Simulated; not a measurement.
# Run report: C$_{5}$H$_{6}$S, geometry relaxation

C$_{5}$H$_{6}$S, SMILES Cc1cccs1, computed with HF/3-21G, RHF.

The geometry comes from this level: PBE0-D4/def2-TZVP. Figures and captions count atoms from 1; the log counts them from 0 in places.

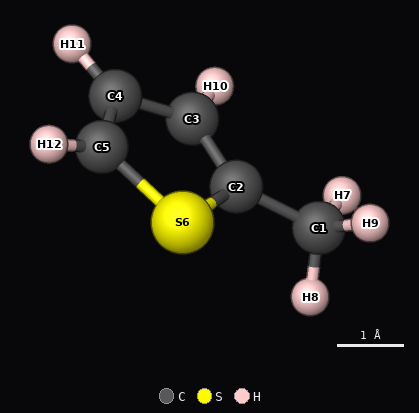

Fig. 1: The input geometry (ball-and-stick view, seen at a tilt; atoms are numbered from 1 in the order of the input). Bond lengths as drawn: C–C 1.36 to 1.49 Å, C–H 1.08 to 1.09 Å and C–S 1.71 to 1.72 Å.

Key numbers:

| quantity | value |
| --- | --- |
| outcome | converged |
| total energy | −587.298213 hartree |
| basis functions | 70 |
| largest force | 0.002 eV/Å |
| SCF solution under orbital rotations | stable |
| HOMO | −8.93 eV |
| LUMO | 3.67 eV |
| dipole moment | 1.35 D |
| hardware | 1 thread of Intel Xeon (Granite Rapids), 12 GiB of memory available, shared host |
| wall time | 8.7 s |
| peak memory | 0.16 GiB |

The input:
```yaml
crystal:
  periodic: [false, false, false]
  atoms:
    - symbol: C
      position_ang: [-0.180060, -0.623760, 1.893480]
    - symbol: C
      position_ang: [-0.144840, -0.085780, 0.505450]
    - symbol: C
      position_ang: [0.722890, -0.397700, -0.500900]
    - symbol: C
      position_ang: [0.467610, 0.306850, -1.704690]
    - symbol: C
      position_ang: [-0.595740, 1.149550, -1.598120]
    - symbol: S
      position_ang: [-1.281630, 1.082870, -0.035230]
    - symbol: H
      position_ang: [0.624580, -1.348270, 2.027280]
    - symbol: H
      position_ang: [-1.125310, -1.127980, 2.110720]
    - symbol: H
      position_ang: [-0.049070, 0.164840, 2.639060]
    - symbol: H
      position_ang: [1.524390, -1.115690, -0.378620]
    - symbol: H
      position_ang: [1.049440, 0.191650, -2.609650]
    - symbol: H
      position_ang: [-1.012270, 1.803430, -2.348790]
basis:
  gaussian: {orbitals: 3-21G.json}
hamiltonian: {xc: hf}
relax: {f_tol: 0.002}
output: {orbitals: {seedname: orbitals}}
```

Launch command:
```bash
dft run input.yaml --threads 1 --pin off --max-ram 3480MiB --events-out events.jsonl --progress --plain --runs-dir runs
```

Log:
```
The last accepted step is kept in runs//last_step.txt (removed where the run ends without a failure and the disk answers)
Functional definition: HF
  name "HF"
  exchange = exact_x
  correlation = 0
988 factors; integrals over basis functions are off by at most 5.1e-4 eV
mean field evaluation 1: about -15978.5328 eV, gradient 2.5e1 eV
mean field evaluation 2: about -15978.9659 eV, gradient 2.5e1 eV
mean field evaluation 4: about -15980.9134 eV, gradient 3.9e0 eV
mean field evaluation 8: about -15980.9645 eV, gradient 7.7e-4 eV
mean field -15980.96452877 eV, -587.2896141455 hartree, gradient 1.9e-5 eV, S^2 0.000000; 0 other end points of the search recorded, 0 dependent functions left out
the calculation of the forces begins
reference -15980.96452877 eV, -587.2896141455 hartree; 26, 26 occupied and 44, 44 virtual orbitals, 988 factors
relax step   1: F+E_penalty+E_count = -15980.96452877 eV  Δ(F+E_penalty+E_count) = +0.000e0 eV  max|allowed force component| = 2.304e0 eV/Å  Δτ_max = 0.0000 Å  (36 SCF iters, accepted)
these checks for a lower state are left out or cut short: starts, cluster_reference, orbital_swaps, neighbouring_geometries, increment
988 factors; integrals over basis functions are off by at most 5.2e-4 eV
mean field evaluation 16: about -15981.1180 eV, gradient 9.0e-3 eV
mean field -15981.11796036 eV, -587.2952526522 hartree, gradient 2.2e-5 eV, S^2 0.000000; 0 other end points of the search recorded, 0 dependent functions left out
the calculation of the forces begins
reference -15981.11796036 eV, -587.2952526522 hartree; 26, 26 occupied and 44, 44 virtual orbitals, 988 factors
relax step   2: F+E_penalty+E_count = -15981.11796036 eV  Δ(F+E_penalty+E_count) = -1.534e-1 eV  max|allowed force component| = 1.343e0 eV/Å  Δτ_max = 0.0405 Å  (37 SCF iters, accepted)
these checks for a lower state are left out or cut short: starts, cluster_reference, orbital_swaps, neighbouring_geometries, increment
988 factors; integrals over basis functions are off by at most 5.2e-4 eV
mean field -15981.19666588 eV, -587.2981450271 hartree, gradient 2.3e-5 eV, S^2 0.000000; 0 other end points of the search recorded, 0 dependent functions left out
the calculation of the forces begins
reference -15981.19666588 eV, -587.2981450271 hartree; 26, 26 occupied and 44, 44 virtual orbitals, 988 factors
relax step   3: F+E_penalty+E_count = -15981.19666588 eV  Δ(F+E_penalty+E_count) = -7.871e-2 eV  max|allowed force component| = 1.869e-1 eV/Å  Δτ_max = 0.0473 Å  (38 SCF iters, accepted)
these checks for a lower state are left out or cut short: starts, cluster_reference, orbital_swaps, neighbouring_geometries, increment
988 factors; integrals over basis functions are off by at most 5.2e-4 eV
mean field evaluation 32: about -15981.1949 eV, gradient 1.0e0 eV
mean field -15981.19805062 eV, -587.2981959153 hartree, gradient 2.3e-5 eV, S^2 0.000000; 0 other end points of the search recorded, 0 dependent functions left out
the calculation of the forces begins
reference -15981.19805062 eV, -587.2981959153 hartree; 26, 26 occupied and 44, 44 virtual orbitals, 988 factors
relax step   4: F+E_penalty+E_count = -15981.19805062 eV  Δ(F+E_penalty+E_count) = -1.385e-3 eV  max|allowed force component| = 7.237e-2 eV/Å  Δτ_max = 0.0119 Å  (39 SCF iters, accepted)
these checks for a lower state are left out or cut short: starts, cluster_reference, orbital_swaps, neighbouring_geometries, increment
988 factors; integrals over basis functions are off by at most 5.2e-4 eV
mean field -15981.19813448 eV, -587.2981989970 hartree, gradient 2.3e-5 eV, S^2 0.000000; 0 other end points of the search recorded, 0 dependent functions left out
the calculation of the forces begins
reference -15981.19813448 eV, -587.2981989970 hartree; 26, 26 occupied and 44, 44 virtual orbitals, 988 factors
relax step   5: F+E_penalty+E_count = -15981.19813448 eV  Δ(F+E_penalty+E_count) = -8.386e-5 eV  max|allowed force component| = 1.035e-1 eV/Å  Δτ_max = 0.0104 Å  (39 SCF iters, accepted)
these checks for a lower state are left out or cut short: starts, cluster_reference, orbital_swaps, neighbouring_geometries, increment
988 factors; integrals over basis functions are off by at most 5.2e-4 eV
mean field -15981.19841189 eV, -587.2982091917 hartree, gradient 2.3e-5 eV, S^2 0.000000; 0 other end points of the search recorded, 0 dependent functions left out
the calculation of the forces begins
reference -15981.19841189 eV, -587.2982091917 hartree; 26, 26 occupied and 44, 44 virtual orbitals, 988 factors
relax step   6: F+E_penalty+E_count = -15981.19841189 eV  Δ(F+E_penalty+E_count) = -2.774e-4 eV  max|allowed force component| = 4.333e-2 eV/Å  Δτ_max = 0.0059 Å  (39 SCF iters, accepted)
these checks for a lower state are left out or cut short: starts, cluster_reference, orbital_swaps, neighbouring_geometries, increment
988 factors; integrals over basis functions are off by at most 5.2e-4 eV
mean field evaluation 64: about -15981.1983 eV, gradient 2.3e-5 eV
mean field -15981.19828778 eV, -587.2982046308 hartree, gradient 2.3e-5 eV, S^2 0.000000; 0 other end points of the search recorded, 0 dependent functions left out
the calculation of the forces begins
reference -15981.19828778 eV, -587.2982046308 hartree; 26, 26 occupied and 44, 44 virtual orbitals, 988 factors
relax step   7: F+E_penalty+E_count = -15981.19828778 eV  Δ(F+E_penalty+E_count) = +1.241e-4 eV  max|allowed force component| = 9.044e-2 eV/Å  Δτ_max = 0.0050 Å  (39 SCF iters, rejected (line search))
these checks for a lower state are left out or cut short: starts, cluster_reference, orbital_swaps, neighbouring_geometries, increment
988 factors; integrals over basis functions are off by at most 5.2e-4 eV
mean field -15981.19850864 eV, -587.2982127473 hartree, gradient 2.3e-5 eV, S^2 0.000000; 0 other end points of the search recorded, 0 dependent functions left out
the calculation of the forces begins
reference -15981.19850864 eV, -587.2982127473 hartree; 26, 26 occupied and 44, 44 virtual orbitals, 988 factors
relax step   8: F+E_penalty+E_count = -15981.19850864 eV  Δ(F+E_penalty+E_count) = -9.675e-5 eV  max|allowed force component| = 7.786e-3 eV/Å  Δτ_max = 0.0024 Å  (39 SCF iters, accepted)
these checks for a lower state are left out or cut short: starts, cluster_reference, orbital_swaps, neighbouring_geometries, increment
988 factors; integrals over basis functions are off by at most 5.2e-4 eV
mean field -15981.19851319 eV, -587.2982129145 hartree, gradient 2.3e-5 eV, S^2 0.000000; 0 other end points of the search recorded, 0 dependent functions left out
the calculation of the forces begins
reference -15981.19851319 eV, -587.2982129145 hartree; 26, 26 occupied and 44, 44 virtual orbitals, 988 factors
relax step   9: F+E_penalty+E_count = -15981.19851319 eV  Δ(F+E_penalty+E_count) = -4.549e-6 eV  max|allowed force component| = 1.573e-3 eV/Å  Δτ_max = 0.0009 Å  (38 SCF iters, accepted)
988 factors; integrals over basis functions are off by at most 5.2e-4 eV
mean field evaluation 96: about -15981.1478 eV, gradient 3.8e0 eV
```

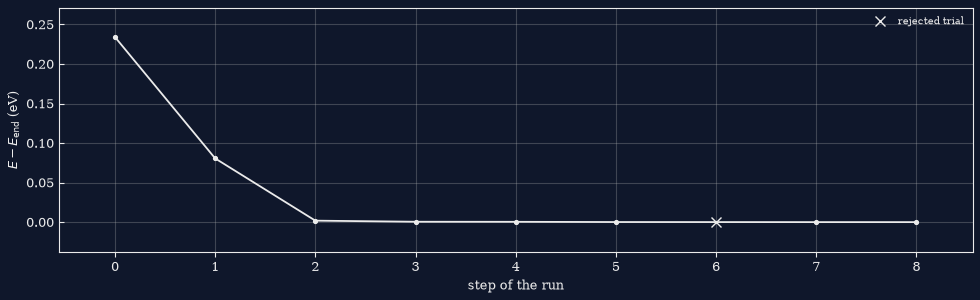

Fig. 2: Progress of the relaxation, step by step (the first geometry is step 0 here and step 1 in the log).

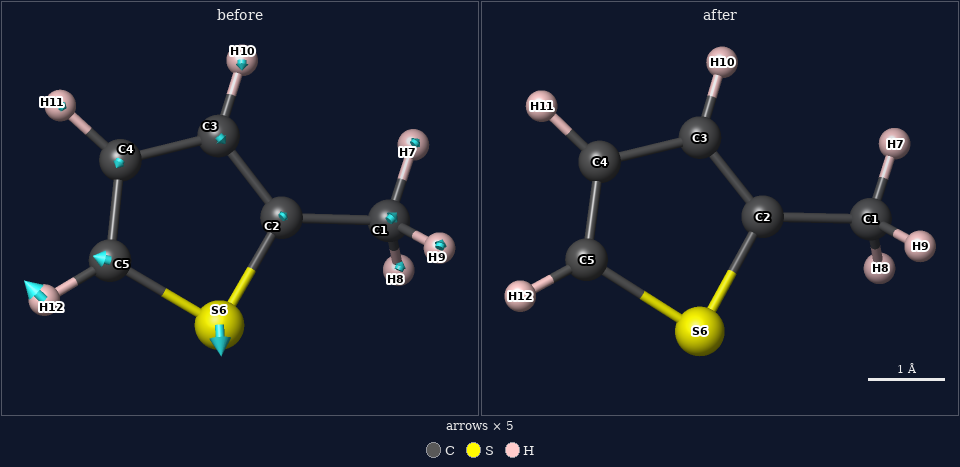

Fig. 3: Before (left) and after (right) the relaxation, at one scale (ball-and-stick view, seen at a tilt). The teal arrows give the displacements, magnified 5 times. The atom that moves furthest after the best rigid fit is S6 (0.085 Å). By element the largest moves are S 0.085 Å, H 0.075 Å, C 0.049 Å. Among the contacts that change: C5–S6 1.708 → 1.800 Å, C2–S6 1.718 → 1.808 Å, C3–C4 1.418 → 1.448 Å, C2–C3 1.365 → 1.336 Å. Among the angles that change: C2–S6–C5 92.8° → 89.6°. The energy falls by 0.234 eV in 8 geometry steps. Largest force component: 2.3 eV/Å at the start, 0.0016 eV/Å at the end. The line search rejected the trial step at point 6 (counted from 0) and went back. (Atoms are counted from 1 in the order of the input.)

```
mean field -15981.19851319 eV, -587.2982129145 hartree, gradient 2.3e-5 eV, S^2 0.000000; 1 other end points of the search recorded, 0 dependent functions left out
the calculation of the forces begins
reference -15981.19851319 eV, -587.2982129145 hartree; 26, 26 occupied and 44, 44 virtual orbitals, 988 factors
Total energy: -15981.19851319 eV, -587.2982129145 hartree
Atom 0 at    -0.162880    -0.645275     1.911169 Å, force    -0.000099    -0.000532     0.001301 eV/Å
Atom 1 at    -0.134568    -0.099125     0.517156 Å, force     0.001075     0.000085    -0.001573 eV/Å
Atom 2 at     0.706106    -0.392594    -0.478785 Å, force    -0.000121     0.000259    -0.000735 eV/Å
Atom 3 at     0.450845     0.323802    -1.711530 Å, force     0.000060    -0.000807     0.001190 eV/Å
Atom 4 at    -0.585805     1.160410    -1.645260 Å, force    -0.000340     0.000219     0.000090 eV/Å
Atom 5 at    -1.348809     1.130239    -0.015468 Å, force    -0.000645     0.000694    -0.000728 eV/Å
Atom 6 at     0.636694    -1.364467     2.039943 Å, force     0.000113    -0.000148    -0.000037 eV/Å
Atom 7 at    -1.104851    -1.141859     2.116662 Å, force     0.000072    -0.000068    -0.000075 eV/Å
Atom 8 at    -0.032295     0.144712     2.642614 Å, force     0.000002     0.000197    -0.000571 eV/Å
Atom 9 at     1.502848    -1.099191    -0.374295 Å, force    -0.000146     0.000197     0.000129 eV/Å
Atom 10 at     1.043422     0.189685    -2.591720 Å, force    -0.000188    -0.000008     0.000523 eV/Å
Atom 11 at    -0.970716     1.793672    -2.410496 Å, force     0.000216    -0.000088     0.000485 eV/Å
Dipole moment:     0.219089    -0.176098    -0.015952 e Å
```

Trajectory as extended XYZ (Å, eV, eV/Å), 9 frames, from step=1 to step=9:
```
12
Properties=species:S:1:pos:R:3:forces:R:3 step=1 energy=-15980.96453
C    -0.1801   -0.6238    1.8935    0.0920  -0.3127   0.5797
C    -0.1448   -0.0858    0.5054    1.8166  -1.3517  -0.3947
C     0.7229   -0.3977   -0.5009    0.0152  -0.5538   1.3212
C     0.4676    0.3069   -1.7047   -0.5110   0.8258  -0.9784
C    -0.5957    1.1496   -1.5981    1.2392  -0.1213  -2.2288
S    -1.2816    1.0829   -0.0352   -2.3038   1.3495   1.3942
H     0.6246   -1.3483    2.0273   -0.2151   0.1862  -0.0179
H    -1.1253   -1.1280    2.1107    0.2342   0.1344  -0.1093
H    -0.0491    0.1648    2.6391   -0.0207  -0.1721  -0.2343
H     1.5244   -1.1157   -0.3786   -0.3868   0.3482  -0.0633
H     1.0494    0.1916   -2.6096   -0.2764   0.0505   0.4400
H    -1.0123    1.8034   -2.3488    0.3166  -0.3831   0.2917
12
Properties=species:S:1:pos:R:3:forces:R:3 step=2 energy=-15981.11796
C    -0.1697   -0.6343    1.8984   -0.0314  -0.0727   0.2417
C    -0.1459   -0.0861    0.5084    1.1340  -0.8832  -0.1591
C     0.7127   -0.3941   -0.4896   -0.1425  -0.1836   0.7460
C     0.4598    0.3137   -1.7055   -0.3980   0.5038  -0.4209
C    -0.5917    1.1538   -1.6162    0.8214  -0.1975  -1.1978
S    -1.3110    1.1046   -0.0301   -1.3430   0.7912   0.8089
H     0.6315   -1.3542    2.0281   -0.0435   0.0521  -0.0387
H    -1.1104   -1.1359    2.1108    0.0579   0.0391  -0.0325
H    -0.0382    0.1522    2.6372   -0.0083  -0.0405  -0.0653
H     1.5060   -1.1051   -0.3679   -0.0728   0.0755  -0.0360
H     1.0418    0.1929   -2.5969   -0.0417  -0.0026   0.0923
H    -0.9850    1.7924   -2.3767    0.0678  -0.0815   0.0615
12
Properties=species:S:1:pos:R:3:forces:R:3 step=3 energy=-15981.19667
C    -0.1632   -0.6444    1.9086   -0.0112   0.0132  -0.0087
C    -0.1400   -0.0944    0.5157    0.1124  -0.1065   0.0764
C     0.7048   -0.3920   -0.4764   -0.0397   0.0205   0.0026
C     0.4509    0.3228   -1.7097   -0.0135  -0.0031   0.0305
C    -0.5868    1.1584   -1.6405    0.0681   0.0359  -0.1869
S    -1.3472    1.1317   -0.0163   -0.1176   0.0654   0.0393
H     0.6396   -1.3612    2.0263    0.0022  -0.0157   0.0328
H    -1.1025   -1.1450    2.1173    0.0031   0.0030  -0.0041
H    -0.0300    0.1423    2.6433   -0.0006  -0.0014  -0.0050
H     1.4986   -1.0998   -0.3625    0.0174  -0.0032  -0.0301
H     1.0397    0.1932   -2.5930    0.0173  -0.0216   0.0134
H    -0.9639    1.7883   -2.4128   -0.0381   0.0136   0.0396
12
Properties=species:S:1:pos:R:3:forces:R:3 step=4 energy=-15981.19805
C    -0.1616   -0.6453    1.9118   -0.0130   0.0163  -0.0142
C    -0.1360   -0.0971    0.5177    0.0073  -0.0525  -0.0227
C     0.7045   -0.3932   -0.4784   -0.0219   0.0349   0.0157
C     0.4505    0.3239   -1.7113   -0.0273   0.0284   0.0263
C    -0.5850    1.1632   -1.6445    0.0351  -0.0724  -0.0450
S    -1.3538    1.1273   -0.0182    0.0210   0.0320   0.0214
H     0.6393   -1.3635    2.0380   -0.0008   0.0018  -0.0011
H    -1.1025   -1.1436    2.1181   -0.0020  -0.0011   0.0000
H    -0.0311    0.1438    2.6442    0.0009   0.0023  -0.0007
H     1.4996   -1.1010   -0.3705    0.0078   0.0055  -0.0149
H     1.0412    0.1911   -2.5929    0.0129  -0.0066   0.0088
H    -0.9650    1.7944   -2.4141   -0.0200   0.0114   0.0265
12
Properties=species:S:1:pos:R:3:forces:R:3 step=5 energy=-15981.19813
C    -0.1633   -0.6448    1.9110    0.0070  -0.0105   0.0098
C    -0.1343   -0.0994    0.5165   -0.0335   0.0170   0.0273
C     0.7056   -0.3923   -0.4794    0.0308  -0.0202  -0.0131
C     0.4512    0.3238   -1.7125    0.0692  -0.0648   0.0191
C    -0.5838    1.1591   -1.6460   -0.1035   0.0638   0.0542
S    -1.3483    1.1300   -0.0170   -0.0006  -0.0037   0.0127
H     0.6365   -1.3636    2.0398    0.0015  -0.0027   0.0031
H    -1.1049   -1.1418    2.1181    0.0019   0.0021  -0.0153
H    -0.0333    0.1446    2.6435    0.0041   0.0049  -0.0145
H     1.5023   -1.0984   -0.3760    0.0134  -0.0141   0.0075
H     1.0442    0.1891   -2.5916    0.0129  -0.0022  -0.0214
H    -0.9719    1.7936   -2.4063   -0.0032   0.0302  -0.0691
12
Properties=species:S:1:pos:R:3:forces:R:3 step=6 energy=-15981.19841
C    -0.1628   -0.6460    1.9114   -0.0051   0.0054  -0.0001
C    -0.1348   -0.0995    0.5174    0.0102   0.0191  -0.0142
C     0.7062   -0.3924   -0.4786   -0.0115   0.0080   0.0041
C     0.4510    0.3241   -1.7115   -0.0314   0.0084  -0.0024
C    -0.5872    1.1598   -1.6464    0.0433  -0.0081   0.0232
S    -1.3477    1.1331   -0.0147    0.0037  -0.0295  -0.0097
H     0.6365   -1.3657    2.0405   -0.0023   0.0037  -0.0053
H    -1.1051   -1.1420    2.1168    0.0008  -0.0003   0.0019
H    -0.0318    0.1442    2.6424   -0.0005  -0.0019   0.0027
H     1.5033   -1.0987   -0.3737   -0.0038   0.0004  -0.0036
H     1.0440    0.1903   -2.5914   -0.0016  -0.0025  -0.0001
H    -0.9716    1.7929   -2.4121   -0.0017  -0.0028   0.0036
12
Properties=species:S:1:pos:R:3:forces:R:3 step=7 energy=-15981.19829 accepted=F
C    -0.1631   -0.6461    1.9134    0.0000   0.0375  -0.0904
C    -0.1333   -0.0999    0.5165    0.0021  -0.0319   0.0738
C     0.7068   -0.3927   -0.4800    0.0136  -0.0113  -0.0014
C     0.4508    0.3241   -1.7124   -0.0022  -0.0019   0.0111
C    -0.5859    1.1604   -1.6452   -0.0100   0.0052   0.0082
S    -1.3474    1.1283   -0.0135   -0.0185   0.0304  -0.0385
H     0.6364   -1.3652    2.0422   -0.0047  -0.0010   0.0116
H    -1.1067   -1.1406    2.1165    0.0104  -0.0072   0.0060
H    -0.0338    0.1463    2.6425    0.0067  -0.0114   0.0046
H     1.5038   -1.0988   -0.3769    0.0048  -0.0059   0.0042
H     1.0433    0.1903   -2.5927   -0.0005   0.0007  -0.0016
H    -0.9710    1.7939   -2.4104   -0.0018  -0.0035   0.0124
12
Properties=species:S:1:pos:R:3:forces:R:3 step=8 energy=-15981.19851
C    -0.1629   -0.6454    1.9111   -0.0004   0.0034  -0.0026
C    -0.1345   -0.0987    0.5172    0.0014  -0.0022   0.0036
C     0.7064   -0.3923   -0.4786   -0.0057   0.0005   0.0000
C     0.4508    0.3237   -1.7114   -0.0013   0.0078  -0.0006
C    -0.5859    1.1605   -1.6452    0.0042  -0.0067  -0.0026
S    -1.3486    1.1309   -0.0154    0.0020  -0.0039  -0.0002
H     0.6364   -1.3650    2.0396    0.0005   0.0002  -0.0005
H    -1.1050   -1.1418    2.1164    0.0000   0.0006   0.0005
H    -0.0319    0.1444    2.6427   -0.0007  -0.0004   0.0013
H     1.5030   -1.0989   -0.3738   -0.0004   0.0007  -0.0012
H     1.0433    0.1896   -2.5916   -0.0007  -0.0013  -0.0002
H    -0.9711    1.7930   -2.4110    0.0012   0.0011   0.0025
12
Properties=species:S:1:pos:R:3:forces:R:3 step=9 energy=-15981.19851
C    -0.1629   -0.6453    1.9112   -0.0001  -0.0005   0.0013
C    -0.1346   -0.0991    0.5172    0.0011   0.0001  -0.0016
C     0.7061   -0.3926   -0.4788   -0.0001   0.0003  -0.0007
C     0.4508    0.3238   -1.7115    0.0001  -0.0008   0.0012
C    -0.5858    1.1604   -1.6453   -0.0003   0.0002   0.0001
S    -1.3488    1.1302   -0.0155   -0.0006   0.0007  -0.0007
H     0.6367   -1.3645    2.0399    0.0001  -0.0001   0.0000
H    -1.1049   -1.1419    2.1167    0.0001  -0.0001  -0.0001
H    -0.0323    0.1447    2.6426    0.0000   0.0002  -0.0006
H     1.5028   -1.0992   -0.3743   -0.0001   0.0002   0.0001
H     1.0434    0.1897   -2.5917   -0.0002   0.0000   0.0005
H    -0.9707    1.7937   -2.4105    0.0002  -0.0001   0.0005
```

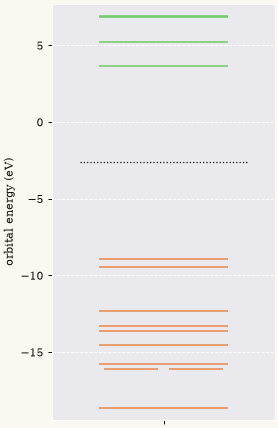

Fig. 4: Orbital energies near the frontier; the dotted line parts filled from empty levels, and levels within 0.02 eV of each other stand side by side. Highest filled −8.93 eV, lowest empty 3.67 eV, 12.60 eV apart.
